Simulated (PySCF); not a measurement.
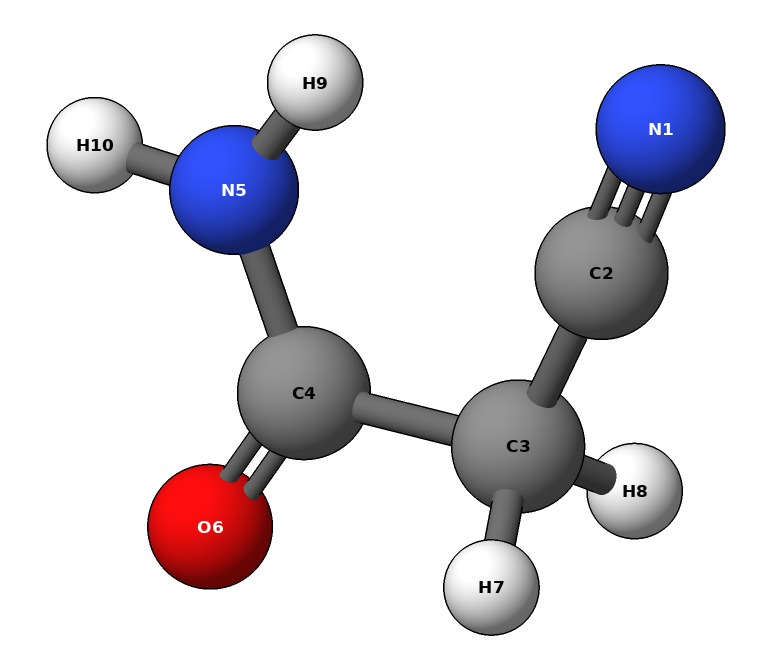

The questions are on isotropic NMR shieldings of the N atoms. Geometry: an image of a reaction path computed with GFN2-xTB, not a minimum. Level of theory: GIAO PBE0/pcSseg-1 NMR shielding, non-relativistic, gas phase (PySCF 2.14.0).

Give the isotropic NMR shieldings of the N atoms atom by atom.

```
atom  σ (ppm)
  N1    −41.4
  N5    149.5
```

The PBE0/pcSseg-1 NMR shielding run behind this (10 atoms in its input) needed 18 s of wall time on one thread (processor not recorded).
